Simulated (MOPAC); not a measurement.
Geometry relaxation of AlF2 (charge +1)

AlF2, charge +1, computed with AM1, closed shell (MOPAC 23.2.5).

The geometry was optimised with AM1.

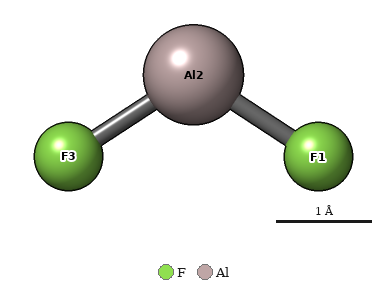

*The starting structure (ball-and-stick view, seen on its broad side; atoms are numbered from 1 in the order of the input). Sticks mark near contacts.*

Bond lengths as drawn: Al–F 1.58 Å.

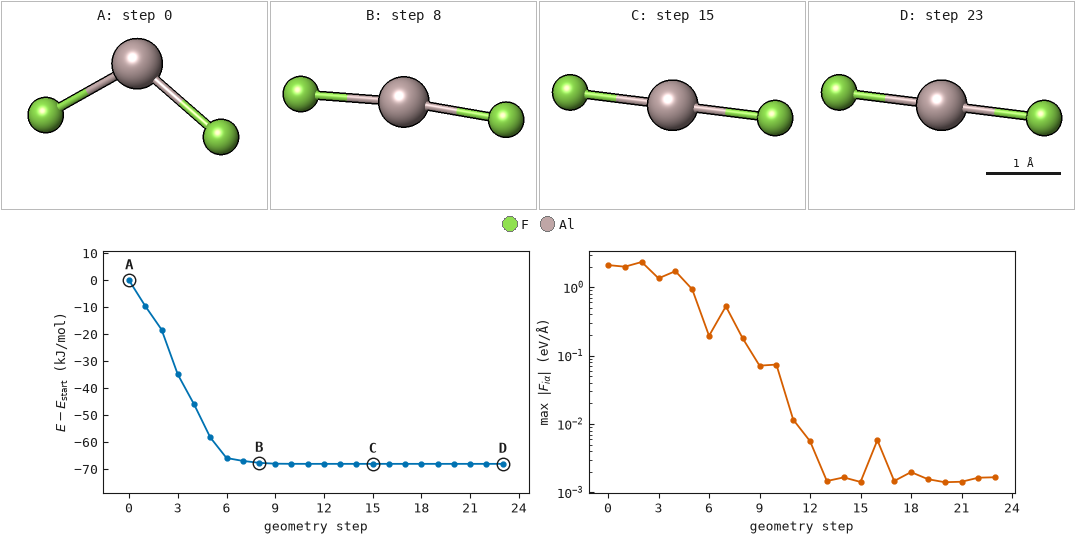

*Frames of the relaxation (ball-and-stick view, seen at a tilt) above the curves, on which the letters mark them (steps are counted from 0).*

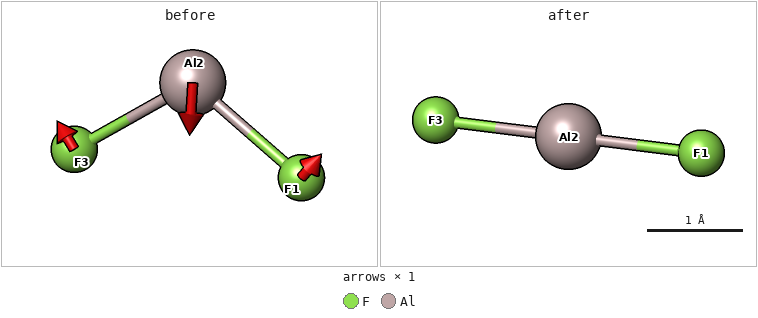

*Before (left) and after (right) the relaxation, at one scale (ball-and-stick view, seen at a tilt). The red arrows give the displacements, at true length.*

The largest move after the best rigid fit is that of Al2, 0.57 Å. By element the largest moves are Al 0.57 Å, F 0.36 Å. Among the contacts that change: Al2–F3 1.575 → 1.543 Å. Among the angles that change: F1–Al2–F3 113.8° → 180.0°. Over 23 geometry steps the energy falls by 68.0 kJ/mol. The largest force component goes from 2.1 to 0.0017 eV/Å. (Atoms are counted from 1 in the order of the input.)

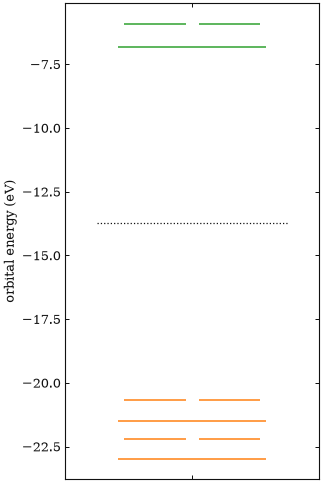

*Orbital energies near the frontier; the dotted line parts filled from empty levels, and levels within 0.02 eV of each other stand side by side.*

Highest filled −20.66 eV, lowest empty −6.80 eV, 13.86 eV apart.

The input that produced these results follows, with the program's output.

## Input (job.mop)
```
AM1 DISP GNORM=0.05 CYCLES=300 CHARGE=1 AUX(PRECISION=9) THREADS=1
optimise of AlF2

F      0.478892 +1    -1.291173 +1     0.103956 +1
Al     0.394399 +1     0.275742 +1     0.242684 +1
F     -0.899717 +1     0.902351 +1    -0.400920 +1
```

Launched with:
```bash
mopac job.mop
```

## The program's output
```
MOPAC v23.2.5
AM1 CALCULATION RESULTS

 *  AM1        - The AM1 Hamiltonian to be used
 *
 *
 *
 *                 CHARGE ON SYSTEM = +1
 *
 *
 *
 *  THREADS=1  - MULTI-THREADING NOT USED
 *  CYCLES=    - DO A MAXIMUM OF 300 STEPS
 *  GNORM      - EXIT WHEN GRADIENT NORM DROPS BELOW 0.050
 *  AUX        - OUTPUT AUXILIARY INFORMATION
 *  DISP       - PRINT DISPERSION AND HYDROGEN BOND ENERGIES
AM1 DISP GNORM=0.05 CYCLES=300 CHARGE=1 AUX(PRECISION=9) THREADS=1
 optimise of AlF2

   ATOM   CHEMICAL          X               Y               Z
  NUMBER   SYMBOL      (ANGSTROMS)     (ANGSTROMS)     (ANGSTROMS)

     1       F          0.47889200  *  -1.29117300  *   0.10395600  *
     2      Al          0.39439900  *   0.27574200  *   0.24268400  *
     3       F         -0.89971700  *   0.90235100  *  -0.40092000  *

          CARTESIAN COORDINATES

    NO.       ATOM           X           Y           Z

     1         F          0.4789     -1.2912      0.1040
     2        Al          0.3944      0.2757      0.2427
     3         F         -0.8997      0.9024     -0.4009

           Empirical Formula: F2 Al  =     3 atoms

      MOLECULAR POINT GROUP   :   C2v

      RHF CALCULATION, NO. OF DOUBLY OCCUPIED LEVELS = 8

          Geometry optimization using EF

          DIAGONAL MATRIX USED AS START HESSIAN

 CYCLE:     1 TIME:   0.000 TIME LEFT:  2.00D  GRAD.:    87.715 HEAT:  34.63381
 CYCLE:     2 TIME:   0.000 TIME LEFT:  2.00D  GRAD.:    62.569 HEAT:  32.35024
 CYCLE:     3 TIME:   0.000 TIME LEFT:  2.00D  GRAD.:    87.588 HEAT:  30.27344
 CYCLE:     4 TIME:   0.000 TIME LEFT:  2.00D  GRAD.:    60.559 HEAT:  26.29778
 CYCLE:     5 TIME:   0.008 TIME LEFT:  2.00D  GRAD.:    65.203 HEAT:  23.65495
 CYCLE:     6 TIME:   0.000 TIME LEFT:  2.00D  GRAD.:    40.861 HEAT:  20.71827
 CYCLE:     7 TIME:   0.000 TIME LEFT:  2.00D  GRAD.:     7.661 HEAT:  18.89520
 CYCLE:     8 TIME:   0.000 TIME LEFT:  2.00D  GRAD.:    18.039 HEAT:  18.63987
 CYCLE:     9 TIME:   0.000 TIME LEFT:  2.00D  GRAD.:     7.899 HEAT:  18.46777
 CYCLE:    10 TIME:   0.000 TIME LEFT:  2.00D  GRAD.:     3.148 HEAT:  18.39101
 CYCLE:    11 TIME:   0.000 TIME LEFT:  2.00D  GRAD.:     2.567 HEAT:  18.37959
 CYCLE:    12 TIME:   0.000 TIME LEFT:  2.00D  GRAD.:     0.463 HEAT:  18.37710
 CYCLE:    13 TIME:   0.000 TIME LEFT:  2.00D  GRAD.:     0.177 HEAT:  18.37687
 CYCLE:    14 TIME:   0.000 TIME LEFT:  2.00D  GRAD.:     0.063 HEAT:  18.37686
 CYCLE:    15 TIME:   0.000 TIME LEFT:  2.00D  GRAD.:     0.060 HEAT:  18.37686
 CYCLE:    16 TIME:   0.000 TIME LEFT:  2.00D  GRAD.:     0.060 HEAT:  18.37686
 CYCLE:    17 TIME:   0.008 TIME LEFT:  2.00D  GRAD.:     0.185 HEAT:  18.37688
 CYCLE:    18 TIME:   0.000 TIME LEFT:  2.00D  GRAD.:     0.061 HEAT:  18.37686
 CYCLE:    19 TIME:   0.000 TIME LEFT:  2.00D  GRAD.:     0.064 HEAT:  18.37686
 CYCLE:    20 TIME:   0.000 TIME LEFT:  2.00D  GRAD.:     0.060 HEAT:  18.37686
 CYCLE:    21 TIME:   0.000 TIME LEFT:  2.00D  GRAD.:     0.060 HEAT:  18.37686
 CYCLE:    22 TIME:   0.000 TIME LEFT:  2.00D  GRAD.:     0.060 HEAT:  18.37686
 CYCLE:    23 TIME:   0.000 TIME LEFT:  2.00D  GRAD.:     0.060 HEAT:  18.37686
 CYCLE:    24 TIME:   0.000 TIME LEFT:  2.00D  GRAD.:     0.065 HEAT:  18.37686

 HEAT OF FORMATION IS ESSENTIALLY STATIONARY

 -------------------------------------------------------------------------------
 AM1 DISP GNORM=0.05 CYCLES=300 CHARGE=1 AUX(PRECISION=9) THREADS=1
 optimise of AlF2

     GEOMETRY OPTIMISED USING EIGENVECTOR FOLLOWING (EF).
     SCF FIELD WAS ACHIEVED

                              AM1 CALCULATION

          FINAL HEAT OF FORMATION =         18.37686 KCAL/MOL =      76.88878 KJ/MOL

          TOTAL ENERGY            =     -23413.15268 KCAL/MOL = ELECTRONIC ENERGY + CORE-CORE REPULSION
          ENERGY OF ATOMS         =      23431.52954 KCAL/MOL
                              SUM =         18.37686 KCAL/MOL
          DISPERSION ENERGY       =          0.00000 KCAL/MOL
                              SUM =         18.37686 KCAL/MOL = FINAL HEAT OF FORMATION

          TOTAL ENERGY            =      -1015.29039 EV
          ELECTRONIC ENERGY       =      -1549.44273 EV
          CORE-CORE REPULSION     =        534.15234 EV
          COSMO AREA              =         83.85 SQUARE ANGSTROMS
          COSMO VOLUME            =         69.33 CUBIC ANGSTROMS

          GRADIENT NORM           =          0.06538          =       0.03775 PER ATOM
          IONIZATION POTENTIAL    =         20.655251 EV
          HOMO LUMO ENERGIES (EV) =        -20.655 -6.804
          NO. OF FILLED LEVELS    =          8
          MOLECULAR WEIGHT        =         64.9783         POINT GROUP:  D*h

          MOLECULAR DIMENSIONS (Angstroms)

            Atom       Atom       Distance
            F     3    F     1     3.08596
           Al     2    F     1     0.00039
            F     3    F     1     0.00000

          SCF CALCULATIONS        =         27

          WALL-CLOCK TIME         =      0.023 SECONDS
          COMPUTATION TIME        =      0.022 SECONDS

   ATOM   CHEMICAL          X               Y               Z
  NUMBER   SYMBOL      (ANGSTROMS)     (ANGSTROMS)     (ANGSTROMS)

     1       F          0.82012269  *  -1.30205369  *   0.29194187  *
     2      Al          0.01558285  *  -0.01873597  *  -0.00231837  *
     3       F         -0.78950426  *   1.26416748  *  -0.29693123  *

                             CARTESIAN COORDINATES

   1    F        0.820122693    -1.302053687     0.291941872
   2   Al        0.015582846    -0.018735967    -0.002318368
   3    F       -0.789504256     1.264167476    -0.296931230

           Empirical Formula: F2 Al  =     3 atoms

      MOLECULAR POINT GROUP   :   D*h

                  EIGENVALUES
 -56.90428 -53.54503 -22.98125 -22.21493 -22.21493 -21.48497 -20.65525 -20.65525
  -6.80358  -5.90465  -5.90465  -1.00465

              NET ATOMIC CHARGES AND DIPOLE CONTRIBUTIONS

  ATOM NO.   TYPE          CHARGE      No. of ELECS.   s-Pop       p-Pop
    1          F          -0.264656        7.2647     1.85861     5.40605
    2         Al           1.529313        1.4707     0.56551     0.90518
    3          F          -0.264657        7.2647     1.85861     5.40605
 DIPOLE           X         Y         Z       TOTAL
 POINT-CHG.     0.001     0.001     0.001     0.002
 HYBRID         0.000     0.000     0.000     0.000
 SUM            0.002     0.001     0.001     0.002

          ATOMIC ORBITAL ELECTRON POPULATIONS

     Atom    s        px        py        pz
    1  F   1.85861   1.81446   1.72956   1.86203
    2 Al   0.56551   0.29429   0.34521   0.26568
    3  F   1.85861   1.81433   1.72972   1.86200

 *                    *
 * JOB ENDED NORMALLY *
 *                    *

 TOTAL JOB TIME:             0.02 SECONDS

 == MOPAC DONE ==
```

## Trajectory as extended XYZ (Å, eV, eV/Å), 24 frames, from step=0 to step=23
```
3
Properties=species:S:1:pos:R:3:forces:R:3 step=0 energy=1.50186
F     0.4789   -1.2912    0.1040    0.6776   1.4147   0.5431
Al    0.3944    0.2757    0.2427   -2.1049  -1.6348  -1.3615
F    -0.8997    0.9024   -0.4009    1.4273   0.2201   0.8184
3
Properties=species:S:1:pos:R:3:forces:R:3 step=1 energy=1.40284
F     0.4928   -1.2586    0.1155    0.9064  -1.9933   0.2663
Al    0.3617    0.2426    0.2206   -0.3965   0.8284  -0.1221
F    -0.8747    0.9092   -0.3862   -0.5099   1.1649  -0.1441
3
Properties=species:S:1:pos:R:3:forces:R:3 step=2 energy=1.31278
F     0.5304   -1.2978    0.1317    0.5415   0.5313   0.3630
Al    0.3249    0.2437    0.2003    1.1742  -2.3359   0.3742
F    -0.8683    0.9472   -0.3782   -1.7158   1.8046  -0.7372
3
Properties=species:S:1:pos:R:3:forces:R:3 step=3 energy=1.14038
F     0.5949   -1.3403    0.1625    0.2060   1.3481   0.2736
Al    0.2956    0.2009    0.1790   -1.2022  -1.2477  -0.8149
F    -0.8980    1.0407   -0.3836    0.9962  -0.1005   0.5413
3
Properties=species:S:1:pos:R:3:forces:R:3 step=4 energy=1.02578
F     0.6621   -1.3630    0.1971   -0.1447   1.7156   0.1225
Al    0.2357    0.1544    0.1403   -1.0452  -1.1493  -0.7161
F    -0.8937    1.1188   -0.3720    1.1900  -0.5664   0.5936
3
Properties=species:S:1:pos:R:3:forces:R:3 step=5 energy=0.89843
F     0.7208   -1.3562    0.2305   -0.1331   0.9321   0.0361
Al    0.1670    0.0968    0.0953   -0.7607  -0.3051  -0.4582
F    -0.8706    1.1806   -0.3518    0.8938  -0.6269   0.4221
3
Properties=species:S:1:pos:R:3:forces:R:3 step=6 energy=0.81937
F     0.7664   -1.3283    0.2591    0.1338  -0.0278   0.0704
Al    0.0945    0.0430    0.0488   -0.1166  -0.1666  -0.0845
F    -0.8299    1.2168   -0.3250   -0.0172   0.1943   0.0141
3
Properties=species:S:1:pos:R:3:forces:R:3 step=7 energy=0.80830
F     0.7990   -1.3276    0.2772   -0.2281   0.5247  -0.0649
Al    0.0572    0.0143    0.0247   -0.0842  -0.1724  -0.0672
F    -0.8180    1.2504   -0.3144    0.3123  -0.3523   0.1321
3
Properties=species:S:1:pos:R:3:forces:R:3 step=8 energy=0.80084
F     0.8037   -1.3176    0.2810   -0.0530   0.1784  -0.0088
Al    0.0454    0.0038    0.0169   -0.1158  -0.0018  -0.0645
F    -0.8086    1.2529   -0.3089    0.1688  -0.1766   0.0733
3
Properties=species:S:1:pos:R:3:forces:R:3 step=9 energy=0.79751
F     0.8281   -1.2977    0.2969   -0.0664   0.0712  -0.0290
Al    0.0034   -0.0279   -0.0102    0.0476  -0.0006   0.0263
F    -0.7829    1.2708   -0.2925    0.0189  -0.0706   0.0027
3
Properties=species:S:1:pos:R:3:forces:R:3 step=10 energy=0.79701
F     0.8186   -1.3016    0.2912    0.0316  -0.0463   0.0114
Al    0.0169   -0.0175   -0.0015    0.0165  -0.0275   0.0059
F    -0.7895    1.2623   -0.2972   -0.0481   0.0738  -0.0173
3
Properties=species:S:1:pos:R:3:forces:R:3 step=11 energy=0.79691
F     0.8192   -1.3027    0.2914    0.0078  -0.0049   0.0031
Al    0.0171   -0.0177   -0.0014   -0.0116   0.0101  -0.0052
F    -0.7904    1.2635   -0.2975    0.0038  -0.0052   0.0021
3
Properties=species:S:1:pos:R:3:forces:R:3 step=12 energy=0.79690
F     0.8202   -1.3021    0.2920   -0.0009   0.0056  -0.0004
Al    0.0155   -0.0188   -0.0023   -0.0004  -0.0008  -0.0003
F    -0.7895    1.2643   -0.2969    0.0014  -0.0048   0.0008
3
Properties=species:S:1:pos:R:3:forces:R:3 step=13 energy=0.79690
F     0.8203   -1.3019    0.2921    0.0010   0.0015   0.0002
Al    0.0152   -0.0190   -0.0025    0.0004  -0.0001   0.0002
F    -0.7893    1.2643   -0.2968   -0.0014  -0.0013  -0.0004
3
Properties=species:S:1:pos:R:3:forces:R:3 step=14 energy=0.79690
F     0.8203   -1.3019    0.2920    0.0016   0.0008   0.0004
Al    0.0153   -0.0189   -0.0025    0.0001  -0.0001   0.0000
F    -0.7893    1.2643   -0.2968   -0.0017  -0.0008  -0.0004
3
Properties=species:S:1:pos:R:3:forces:R:3 step=15 energy=0.79690
F     0.8203   -1.3019    0.2920    0.0014   0.0010   0.0003
Al    0.0154   -0.0189   -0.0025    0.0000   0.0001   0.0000
F    -0.7894    1.2643   -0.2968   -0.0014  -0.0012  -0.0003
3
Properties=species:S:1:pos:R:3:forces:R:3 step=16 energy=0.79690
F     0.8200   -1.3022    0.2918    0.0000   0.0042  -0.0001
Al    0.0159   -0.0185   -0.0021   -0.0021   0.0016  -0.0010
F    -0.7897    1.2641   -0.2971    0.0021  -0.0058   0.0011
3
Properties=species:S:1:pos:R:3:forces:R:3 step=17 energy=0.79690
F     0.8202   -1.3020    0.2920    0.0015   0.0013   0.0004
Al    0.0154   -0.0189   -0.0024   -0.0003   0.0000  -0.0002
F    -0.7894    1.2642   -0.2969   -0.0012  -0.0012  -0.0002
3
Properties=species:S:1:pos:R:3:forces:R:3 step=18 energy=0.79690
F     0.8203   -1.3019    0.2921    0.0016   0.0006   0.0004
Al    0.0153   -0.0190   -0.0025    0.0004  -0.0001   0.0002
F    -0.7893    1.2643   -0.2968   -0.0020  -0.0005  -0.0006
3
Properties=species:S:1:pos:R:3:forces:R:3 step=19 energy=0.79690
F     0.8203   -1.3019    0.2920    0.0015   0.0009   0.0003
Al    0.0153   -0.0189   -0.0025    0.0001   0.0000   0.0001
F    -0.7894    1.2643   -0.2968   -0.0016  -0.0010  -0.0004
3
Properties=species:S:1:pos:R:3:forces:R:3 step=20 energy=0.79690
F     0.8202   -1.3019    0.2920    0.0014   0.0011   0.0003
Al    0.0154   -0.0189   -0.0025    0.0000   0.0001   0.0000
F    -0.7894    1.2643   -0.2968   -0.0014  -0.0012  -0.0003
3
Properties=species:S:1:pos:R:3:forces:R:3 step=21 energy=0.79690
F     0.8202   -1.3020    0.2920    0.0014   0.0011   0.0003
Al    0.0154   -0.0189   -0.0024   -0.0001   0.0001   0.0000
F    -0.7894    1.2642   -0.2969   -0.0013  -0.0012  -0.0003
3
Properties=species:S:1:pos:R:3:forces:R:3 step=22 energy=0.79690
F     0.8203   -1.3019    0.2920    0.0014   0.0009   0.0003
Al    0.0154   -0.0189   -0.0025    0.0002   0.0001   0.0001
F    -0.7894    1.2643   -0.2968   -0.0016  -0.0010  -0.0004
3
Properties=species:S:1:pos:R:3:forces:R:3 step=23 energy=0.79690
F     0.8201   -1.3021    0.2919    0.0014   0.0015   0.0003
Al    0.0156   -0.0187   -0.0023   -0.0005   0.0002  -0.0002
F    -0.7895    1.2642   -0.2969   -0.0009  -0.0017  -0.0001
```

## Summary

```json
{"quantity": "outcome", "value": "converged"}
{"quantity": "total energy", "value": "−37.311234 hartree"}
{"quantity": "dispersion energy", "value": "0.000000 hartree"}
{"quantity": "heat of formation", "value": "18.38 kcal/mol"}
{"quantity": "basis functions", "value": "12"}
{"quantity": "largest force", "value": "0.002 eV/Å"}
{"quantity": "HOMO", "value": "−20.66 eV"}
{"quantity": "LUMO", "value": "−6.80 eV"}
{"quantity": "hardware", "value": "1 thread of Arm Neoverse V1, 24 GiB of memory available, shared host"}
{"quantity": "peak memory", "value": "0.081 GiB"}
```

Notes on the run: HEAT OF FORMATION IS ESSENTIALLY STATIONARY. MOPAC's energies along a path are heats of formation.
